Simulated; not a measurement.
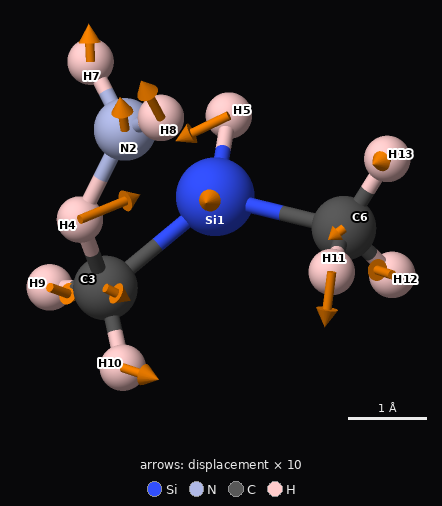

This is a constrained relaxation of C$_{2}$H$_{9}$NSi. The starting structure is drawn; orange arrows show the displacements, magnified 10 times. The two geometries are superimposed by the best rigid fit.

The picture is a ball-and-stick view, seen at a tilt.

The reaction that was planned forms N2–H4 and breaks Si1–N2, C3–H4 (atoms numbered from 1 in input order).

All numbers below come from RKS PBE0-D4/def2-SVP. Settings: held fixed: the distance between atoms 2 (N) and 4 (H), the distance between atoms 1 (Si) and 2 (N), the distance between atoms 3 (C) and 4 (H), counting from 1; force threshold 0.08 eV/Å; at most 120 steps.

**Atoms of which element are displaced furthest, and by how much?**

Hydrogen: up to 0.098 Å, against 0.058 Å for silicon.

**What happened in the run?**

H4 moves most after the best rigid fit: 0.098 Å. Largest moves by element: H 0.098 Å, Si 0.058 Å, N 0.052 Å, C 0.042 Å. Some distances before and after: Si1–C3 1.850 → 1.817 Å, Si1–C6 1.898 → 1.869 Å, Si1–H5 1.465 → 1.493 Å, C3–H10 1.085 → 1.100 Å. Bond angles that change, for instance: Si1–C3–H4 80.4° → 75.1°, C3–Si1–H5 126.9° → 122.3°, H9–C3–H10 108.7° → 111.2°. The optimiser took 6 steps.

Run time: the PBE0-D4/def2-SVP run behind this (13 atoms in its input) took 8.5 s (wall time) on 4 threads (processor not recorded). The program was a development build.
